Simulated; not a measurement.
## SiC (F-43m): P_C, q = −1

Wanted: the geometry of P_C at charge −1 in SiC (F-43m), and the states that it brings. We take a cell of 54 host atoms with 1 C taken out and 1 P put in.

Main program and level: unnamed code; plane-wave PAW DFT, r2SCAN, HSE06 and PBE0; relaxation and single points of a defect supercell at fixed charge in a uniform background.

## (1) Set-up

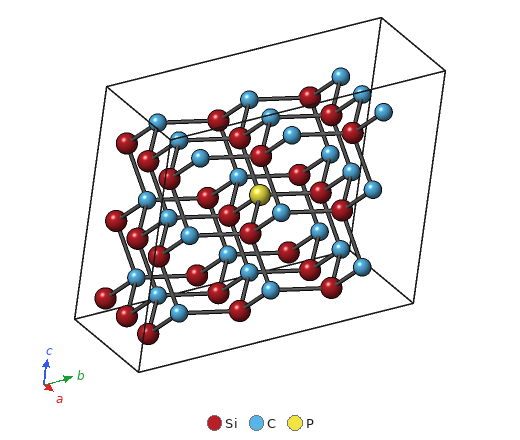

The cell as given, slightly off an axis (silicon red, carbon blue, phosphorus yellow).

The cell holds 54 atoms: 27 Si, 26 C and 1 P. Cell: a = 9.242 Å, b = 9.242 Å, c = 9.242 Å, α = 60.0°, β = 60.0°, γ = 60.0°. It derives from SiC (space group F-43m). Nearest the centre at fractional (0.417, 0.417, 0.417): P28 at 0.00 Å, Si29 at 1.89 Å, Si33 at 1.89 Å, Si45 at 1.89 Å, Si27 at 1.89 Å, C46 at 3.08 Å, C34 at 3.08 Å, C44 at 3.08 Å. The cell carries charge −1.

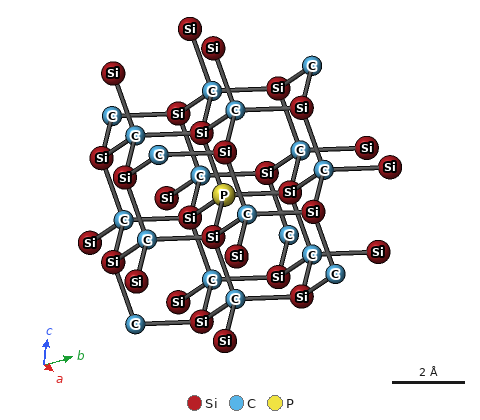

The atoms within 5 Å of the centre.

Coordinates:

```xyz
54
Lattice="0.0000 6.5349 6.5349 6.5349 0.0000 6.5349 6.5349 6.5349 0.0000" Properties=species:S:1:pos:R:3 pbc="T T T"
Si    0.0000    0.0000    0.0000
C     1.0891    1.0891    1.0891
Si    2.1783    2.1783    0.0000
C     3.2674    3.2674    1.0891
Si    4.3566    4.3566    0.0000
C     5.4457    5.4457    1.0891
Si    2.1783    0.0000    2.1783
C     3.2674    1.0891    3.2674
Si    4.3566    2.1783    2.1783
C     5.4457    3.2674    3.2674
Si    6.5349    4.3566    2.1783
C     7.6240    5.4457    3.2674
Si    4.3566    0.0000    4.3566
C     5.4457    1.0891    5.4457
Si    6.5349    2.1783    4.3566
C     7.6240    3.2674    5.4457
Si    8.7132    4.3566    4.3566
C     9.8023    5.4457    5.4457
Si    0.0000    2.1783    2.1783
C     1.0891    3.2674    3.2674
Si    2.1783    4.3566    2.1783
C     3.2674    5.4457    3.2674
Si    4.3566    6.5349    2.1783
C     5.4457    7.6240    3.2674
Si    2.1783    2.1783    4.3566
C     3.2674    3.2674    5.4457
Si    4.3566    4.3566    4.3566
P     5.4457    5.4457    5.4457
Si    6.5349    6.5349    4.3566
C     7.6240    7.6240    5.4457
Si    4.3566    2.1783    6.5349
C     5.4457    3.2674    7.6240
Si    6.5349    4.3566    6.5349
C     7.6240    5.4457    7.6240
Si    8.7132    6.5349    6.5349
C     9.8023    7.6240    7.6240
Si    0.0000    4.3566    4.3566
C     1.0891    5.4457    5.4457
Si    2.1783    6.5349    4.3566
C     3.2674    7.6240    5.4457
Si    4.3566    8.7132    4.3566
C     5.4457    9.8023    5.4457
Si    2.1783    4.3566    6.5349
C     3.2674    5.4457    7.6240
Si    4.3566    6.5349    6.5349
C     5.4457    7.6240    7.6240
Si    6.5349    8.7132    6.5349
C     7.6240    9.8023    7.6240
Si    4.3566    4.3566    8.7132
C     5.4457    5.4457    9.8023
Si    6.5349    6.5349    8.7132
C     7.6240    7.6240    9.8023
Si    8.7132    8.7132    8.7132
C     9.8023    9.8023    9.8023
```

The host's dielectric constants go in as inputs: 7.06 for the electrons alone, 10.43 with the ions, computed on the host (DFPT, PBEsol, on the r2SCAN cell), and a cell off the functional's own equilibrium shifts the ionic part.

The cell's shortest repeat is 9.2 Å.

## (2) Relaxing the atoms, r2SCAN

Each atom starts 0.05 Å or so off its site in a random direction: a symmetric start keeps its symmetry, and would miss off-centre moves and Jahn–Teller distortions. Forces are taken on a 2×2×2 shifted mesh. The cell holds 1 electron more than the neutral one, with a uniform background that keeps it neutral on the whole.

File qm1.relax/input.yaml:

```yaml
crystal:
  lattice:
    - [0.0, 2.17829624, 2.17829624]
    - [2.17829624, 0.0, 2.17829624]
    - [2.17829624, 2.17829624, 0.0]
  atoms:
    - { symbol: Si, position: [0.0, 0.0, 0.0] }
    - { symbol: C, position: [0.25, 0.25, 0.25] }
  supercell: [3, 3, 3]
  defects: [{ substitution: { at: 27, symbol: P } }]
total_charge: -1
basis:
  ecutwfc: 500
  xc_grid: 2
hamiltonian:
  xc: r2scan
  pseudopotentials: { kind: paw, paw: { folder: soft_1 } }
kpoints:
  mp_grid: { grid: [2, 2, 2], shift: [0.5, 0.5, 0.5] }
scf:
  occupations: { method: fixed }
  max_iter: 100
output:
  forces: true
  charged_corrections:
    epsilon: 7.06
    static_epsilon: 10.43
    defect_position: [0.416667, 0.416667, 0.416667]
relax:
  f_tol: 0.02
  max_steps: 60
  random_displacement: { amplitude: 0.05, seed: 6161 }
checkpoint:
  write: "../qm1.relax.run"
  compress: false
  write_wavefunctions: true
  write_every: 100000
```

Started as:

```console
dft run input.yaml --threads 8 --pin off --max-ram 18841MiB --backend cpu --events-out ev --progress --plain --runs-dir out
```

Numbers of over 12 decimals in the logs are rounded to 6 here.

What it wrote:

```text
[... repeated set-up lines and file paths are left out, and long positions are rounded to six places ...]
Engine: dft, aarch64-unknown-linux-gnu
Pseudopotentials: kind: paw
Pseudopotential: Si, paw, valence charge 4, recommended cutoff 500 eV (meta_gga), soft_1/Si.paw
Pseudopotential: C, paw, valence charge 4, recommended cutoff 500 eV (meta_gga), soft_1/C.paw
Pseudopotential: P, paw, valence charge 5, recommended cutoff 500 eV (meta_gga), soft_1/P.paw
Functional definition: r2SCAN
  parameter k0 = 0.174
  parameter k1 = 0.065
  parameter a1 = 4.9479
  exchange = r2scan_x(k0 = k0, k1 = k1, a1 = a1)
  correlation = r2scan_c
Crystal: 54 atoms, lattice volume = 558.142 Å³
Basis set: ecut = 500 eV, 14163 PW (Γ), exchange–correlation on 144×144×144 points (8 copies of the dense FFT grid, shifted against one another)
Bands: 163, of which v1, the nominal top of the filled ones, is band 109 counted from 1 (108 counted from 0)
Symmetry: 1 space group operations
k-points: 4 of 8 (time reversal used)
Non-local potential: Si, projectors of the file, l = 0: 2, l = 1: 2, l = 2: 1
Non-local potential: C, projectors of the file, l = 0: 2, l = 1: 2, l = 2: 1
Non-local potential: P, projectors of the file, l = 0: 2, l = 1: 2, l = 2: 1
PAW form: soft (Blöchl's): semilocal exchange-correlation on the pseudo side does not see the compensation charge
PAW frozen core: Si, regenerated for the run's functional (the file was generated under x = pbe(κ = 0.804, μ = 0.219515), c = pbe(β = 0.066725))
PAW frozen core: C, regenerated for the run's functional (the file was generated under x = pbe(κ = 0.804, μ = 0.219515), c = pbe(β = 0.066725))
PAW frozen core: P, regenerated for the run's functional (the file was generated under x = pbe(κ = 0.804, μ = 0.219515), c = pbe(β = 0.066725))
PAW one-centre angular grid: Si, 302 points (default); XC on 160 Gauss nodes
PAW one-centre angular grid: C, 302 points (default); XC on 219 of its mesh's 2255 points in the sphere
PAW one-centre angular grid: P, 302 points (default); XC on 160 Gauss nodes
Initial density: superposition of atomic densities (chi_scale 0.1, normalization cell, long waves kept (reshape's long-wave potential 0.09 eV rms))
Initial wavefunctions: pseudopotential atomic-orbital guess
Functional: x = r2scan, c = r2scan; τ floored in thin density (d = 2e-4 eV/Å³)
SCF iter   1: F=—  HF=-24578.270597 eV  |F-HF|=—  |Δ(HF+E_count)|=         —  Δρ=1.29e-1  dr2=1.12e2  dr2_τ=1.33e1  ethr=3.10e-3  ⟨swp⟩=6.0  Hψ=2381  notcnv=0  defer=203
preconditioner: auto → Resta (q_TF=auto, 2.333 Å⁻¹)  ε∞=3.9  [insulator: Δε(μ)=0.160 eV  Ē_g=13.513 eV  n_scr=112 (ndim 8)  ℏωp=23.2 eV  f_vac=0.000  ε∞_Penn≈3.9]
SCF iter   2: F=—  HF=-24551.181884 eV  |F-HF|=—  |Δ(HF+E_count)|=    2.71e1  Δρ=4.89e-2  dr2=1.23e1  dr2_τ=1.25e0  ethr=3.10e-3  ⟨swp⟩=3.8  Hψ=1451  notcnv=0  defer=203
SCF iter   3: F=—  HF=-24551.676438 eV  |F-HF|=—  |Δ(HF+E_count)|=   4.95e-1  Δρ=1.81e-2  dr2=1.20e0  dr2_τ=4.34e-2  ethr=3.10e-3  ⟨swp⟩=2.2  Hψ=1013  notcnv=0  defer=207
SCF iter   4: F=—  HF=-24551.908065 eV  |F-HF|=—  |Δ(HF+E_count)|=   2.32e-1  Δρ=1.85e-3  dr2=1.73e-2  dr2_τ=1.92e-3  ethr=5.52e-4  ⟨swp⟩=3.8  Hψ=904  notcnv=0  defer=208
SCF iter   5: F=—  HF=-24551.909246 eV  |F-HF|=—  |Δ(HF+E_count)|=   1.18e-3  Δρ=5.10e-4  dr2=1.50e-3  dr2_τ=1.10e-4  ethr=7.95e-6  ⟨swp⟩=5.0  Hψ=1249  notcnv=0  defer=208
SCF iter   6: F=—  HF=-24551.909345 eV  |F-HF|=—  |Δ(HF+E_count)|=   9.83e-5  Δρ=1.27e-4  dr2=1.04e-4  dr2_τ=7.96e-6  ethr=6.90e-7  ⟨swp⟩=2.2  Hψ=950  notcnv=0  defer=208
SCF iter   7: F=-24551.909363 eV  HF=-24551.909363 eV  |F-HF|=4.67e-7  |Δ(HF+E_count)|=   1.86e-5  Δρ=3.29e-5  dr2=5.92e-6  dr2_τ=4.98e-7  ethr=4.59e-9  ⟨swp⟩=3.8  Hψ=2655  notcnv=0
SCF 1 converged in 7 iterations: F = -24551.909363 eV  dr2 = 5.92e-6
  greatest PAW one-centre occupation: 0.834 electrons in one spin orbital (limit 2), on the P atom at site 27 (counted from 0), in its partial waves of l = 0
relax step   1: F+E_penalty+E_count = -24551.90936280 eV  Δ(F+E_penalty+E_count) = +0.000e0 eV  max|allowed force component| = 7.406e0 eV/Å  Δτ_max = 0.0000 Å  (7 SCF iters, dr2 threshold 1.00e-5 eV, accepted)
[... the SCF cycles and remarks between the steps are left out from here to the last step ...]
relax step   2: F+E_penalty+E_count = -24557.89516769 eV  Δ(F+E_penalty+E_count) = -5.986e0 eV  max|allowed force component| = 2.133e0 eV/Å  Δτ_max = 0.1988 Å  (6 SCF iters, dr2 threshold 1.00e-4 eV, accepted)
relax step   3: F+E_penalty+E_count = -24558.79782545 eV  Δ(F+E_penalty+E_count) = -9.027e-1 eV  max|allowed force component| = 3.327e-1 eV/Å  Δτ_max = 0.1066 Å  (5 SCF iters, dr2 threshold 1.00e-4 eV, accepted)
relax step   4: F+E_penalty+E_count = -24558.81639280 eV  Δ(F+E_penalty+E_count) = -1.857e-2 eV  max|allowed force component| = 7.815e-2 eV/Å  Δτ_max = 0.0157 Å  (4 SCF iters, dr2 threshold 6.92e-6 eV, accepted)
SCF iter   1: F=—  HF=-24558.817473 eV  |F-HF|=—  |Δ(HF+E_count)|=         —  Δρ=2.02e-4  dr2=2.05e-4  dr2_τ=1.42e-4  ethr=1.61e-6  ⟨swp⟩=5.0  Hψ=1308  notcnv=0  defer=208
SCF iter   2: F=—  HF=-24558.817496 eV  |F-HF|=—  |Δ(HF+E_count)|=   2.27e-5  Δρ=1.12e-4  dr2=5.52e-5  dr2_τ=5.62e-7  ethr=9.41e-8  ⟨swp⟩=2.0  Hψ=936  notcnv=0  defer=208
SCF iter   3: F=—  HF=-24558.817267 eV  |F-HF|=—  |Δ(HF+E_count)|=   2.29e-4  Δρ=1.95e-5  dr2=1.89e-6  dr2_τ=1.26e-7  ethr=2.53e-8  ⟨swp⟩=2.0  Hψ=827  notcnv=0  defer=208
SCF iter   4: F=—  HF=-24558.817268 eV  |F-HF|=—  |Δ(HF+E_count)|=   6.42e-7  Δρ=5.03e-6  dr2=1.24e-7  dr2_τ=5.01e-9  ethr=8.65e-10  ⟨swp⟩=2.0  Hψ=873  notcnv=0  defer=208
SCF iter   5: F=-24558.817268 eV  HF=-24558.817268 eV  |F-HF|=3.26e-9  |Δ(HF+E_count)|=   8.72e-8  Δρ=1.31e-6  dr2=1.44e-8  dr2_τ=7.87e-10  ethr=4.59e-11  ⟨swp⟩=5.0  Hψ=1902  notcnv=0
SCF 5 converged in 5 iterations: F = -24558.817268 eV  dr2 = 1.44e-8
relax step   5: F+E_penalty+E_count = -24558.81726782 eV  Δ(F+E_penalty+E_count) = -8.750e-4 eV  max|allowed force component| = 1.969e-2 eV/Å  Δτ_max = 0.0046 Å  (5 SCF iters, accepted)
NSCF: frozen V_eff on 4 k-points
the band table was solved once a step of the walk had ended and its energy, with any forces and stress, was formed, with the checks that follow a solve (3831 applications of the Hamiltonian). They found nothing against the state; [...]
iter 1 solved again at ethr=6.65e-12 eV; its pass at ethr=3.10e-3 eV (dr2=1.45e-8 eV) is discarded
SCF iter   1: F=—  HF=-24558.817268 eV  |F-HF|=—  |Δ(HF+E_count)|=         —  Δρ=1.32e-6  dr2=1.45e-8  dr2_τ=7.88e-10  ethr=6.65e-12  ⟨swp⟩=1.0  Hψ=1820  notcnv=0
SCF iter   2: F=-24558.817268 eV  HF=-24558.817268 eV  |F-HF|=1.45e-9  |Δ(HF+E_count)|=  5.02e-10  Δρ=7.08e-7  dr2=3.12e-9  dr2_τ=7.47e-11  ethr=6.63e-12  ⟨swp⟩=3.2  Hψ=1455  notcnv=0
SCF 6 converged in 2 iterations: F = -24558.817268 eV  dr2 = 3.12e-9
NSCF: frozen V_eff on 4 k-points
the band table was solved once a step of the walk had ended and its energy, with any forces and stress, was formed, with the checks that follow a solve (2481 applications of the Hamiltonian). They found nothing against the state; [...]
SCF converged after 2 iterations
Free energy (F): -24558.817268 eV
Harris-Foulkes:  -24558.817268 eV  (|F-HF|=1.45e-9)
Internal energy: -24558.817268 eV  (E = F + TS)
E sigma→0 (E₀):  -24558.817268 eV
Fermi energy:    12.062012 eV
--- Per-component energies (eV) ---
  E_band       = 732.273458
  E_kinetic    = 3634.619240
  E_local      = -2503.356741  (includes V_loc(G=0)·N_el)
  E_nonlocal   = 1205.578680
  E_hartree    = 856.242085
  E_xc         = -2780.072046
  E_vxc        = -3210.742882  (∫ρ·V_xc dr)
  E_paw        = -17204.991616  (= ΣΔE_a)
  E_vpaw       = -255.615425  (= ΣTr[D̂ρ^β])
  E_aug_tail   = 0.000389  (compensation charges beyond the density's cutoff)
  E_vtau       = 149.306099  (kinetic-family band-sum trace: ∫τ·v_τ [+ j·A + Jᵃ·Aᵃ] dr)
  E_ewald      = -7764.038603
  E_core_change = -2.798657  (= ΣΔE_core)
  E_smearing   = -0.000000  (= −TS)
  E_closure    = -0.000000  (closes the sum)
  E_deformation_potential = -18.294961  (in the stress; not in F)
  Σ components = -24558.817268   (vs F -24558.817268, Δ=0.00e0)
--- Forces (eV/Å), atoms counted from 1 ---
  atom   1  Si     0.00029793     0.00186737     0.00064923
  atom   2  C      0.00003944     0.00426453    -0.00302817
  [... 24 atoms left out ...]
  atom  27  Si    -0.01240126    -0.01381173    -0.01609567
  atom  28  P      0.00182062     0.01971512     0.00289013
  atom  29  Si    -0.01634742    -0.00280582     0.01121798
  atom  30  C      0.00026609    -0.01009401    -0.00642236
  [... 1 atom left out ...]
  atom  32  C     -0.00210900     0.00368299    -0.00319817
  atom  33  Si     0.01426752    -0.00810878     0.01101479
  atom  34  C     -0.00697467     0.00062870    -0.00533398
  [... 5 atoms left out ...]
  atom  40  C      0.00548527    -0.00809585     0.00248470
  [... 4 atoms left out ...]
  atom  45  Si     0.01365257    -0.00047158    -0.01285688
  atom  46  C     -0.00356829    -0.00875414    -0.00249852
  [... 8 atoms left out ...]
  max |Σ_I F_I| component: 3.69e-3 eV/Å
--- Charged-cell corrections in eV (Makov–Payne, q = -1.000 e, ε = 10.430) ---
  F (periodic)     = -24558.817268  (uncorrected; the corrections below are reported, never added to it)
  E_corr1          = +0.242156  (monopole, q²α_M/2εL)
  F Makov-Payne    = -24558.575112  (F + E_corr1; no measured alignment; for a localised charge, not one spread in a band: unchecked)
  no potential alignment in this run, which stands beside a crystal: run the host's input off dft write-host-input, and read the two finished runs by dft place-levels (neither reads a slab, a wire or a sheet, whose cell leaves a vacuum)
--- Band table (eV) ---
  k-point 0: bands = ["-6.6299", "-5.5326", "-4.8743", "-4.8738", [... 155 left out ...] "17.9582", "18.4029", "18.4103", "18.4106"]
  k-point 1: bands = ["-6.2601", "-5.8882", "-5.5219", "-5.1984", [... 155 left out ...] "18.1588", "18.1658", "18.2855", "18.3296"]
  [... further k-points left out ...]
--- Relaxed structure (5 steps of the walk, 5 accepted, 0 SCFs on fresh bases) ---
  F+E_penalty+E_count = -24558.81726782 eV   max|allowed force component| = 1.969e-2 eV/Å
  atoms:
    - { symbol: Si, position: [0.000345, -0.000550, -0.000742] }
    - { symbol: C, position: [0.083831, 0.082922, 0.082726] }
    [... 24 atoms left out ...]
    - { symbol: Si, position: [0.322261, 0.321349, 0.321157] }
    - { symbol: P, position: [0.416877, 0.415837, 0.415811] }
    - { symbol: Si, position: [0.322894, 0.322087, 0.698903] }
    - { symbol: C, position: [0.417771, 0.416820, 0.752872] }
    [... 1 atom left out ...]
    - { symbol: C, position: [0.417769, 0.752920, 0.078769] }
    - { symbol: Si, position: [0.323064, 0.698727, 0.321946] }
    - { symbol: C, position: [0.417688, 0.753094, 0.416609] }
    [... 5 atoms left out ...]
    - { symbol: C, position: [0.753820, 0.078903, 0.416737] }
    [... 4 atoms left out ...]
    - { symbol: Si, position: [0.699966, 0.322072, 0.321812] }
    - { symbol: C, position: [0.753966, 0.416816, 0.416663] }
    [... 8 atoms left out ...]
```

Run time: 69 s. Hardware: 8 threads of Arm Neoverse V1, shared host; peak memory 2.9 GiB; 8.9 min of CPU time.

Step by step:

```tsv
step	energy less that of the first step (eV)	largest force component (eV/Å)
1	0.0000	7.4057
2	-5.9858	2.1331
3	-6.8885	0.3327
4	-6.9070	0.0782
5	-6.9079	0.0197
```

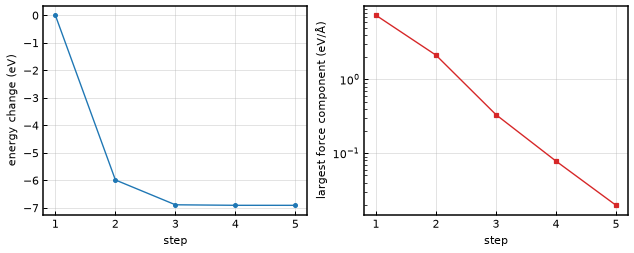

Energy and largest force along the relaxation.

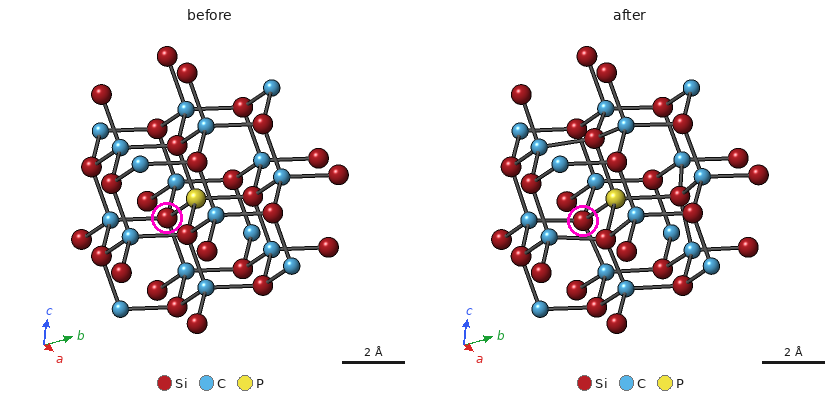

Before and after: the atoms that start within 5 Å of the centre. Si27, which moves most, is ringed if it is among them.

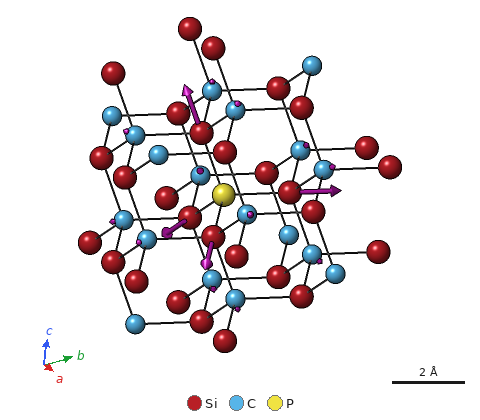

Displacements in the relaxation from the typed sites near the centre, exaggerated, the mean shift taken out; the longest in the cell stands for 0.26 Å.

The atoms that moved most (Å, from the sites as typed, ahead of the random displacement, the mean shift of all atoms taken out):

```tsv
atom	dx	dy	dz	length
Si27	-0.152	-0.152	-0.152	0.263
Si29	0.143	0.142	-0.143	0.247
Si45	-0.143	0.142	0.143	0.247
Si33	0.141	-0.142	0.141	0.245
C10	0.012	-0.026	-0.026	0.038
C26	-0.025	-0.026	0.012	0.038
C22	-0.025	0.012	-0.025	0.038
C30	0.026	0.026	0.007	0.037
```

The largest force component ends at 0.0197 eV/Å, within the tolerance of 0.02 eV/Å. The energy fell by 6.91 eV, counted from the randomly displaced start.

Neighbours of P28 at the end:

```tsv
atom	distance (Å)
Si33	2.135
Si45	2.136
Si29	2.136
Si27	2.141
C22	3.109
C26	3.110
C10	3.110
C24	3.114
C40	3.114
C12	3.114
C44	3.114
C16	3.115
C32	3.115
C30	3.124
C46	3.124
C34	3.124
```

[end of part 1 of 2]

[Logs are printed without paths, hosts, clocks, repeated set-up lines and the standing remarks that a program may print on its own settings, such as how far it seeks lower states.]

[Hosts, paths, dates, database ids (printed as entryN), source tags and the programs' standing remarks are cut or masked in the printed files.]

[A defect's name tells the site on which it was built; relaxed atoms can leave that site.]

[For some hosts the program warned that the k-mesh of the response run may be too coarse for force constants and the static dielectric constant; such warnings are not shown here.]
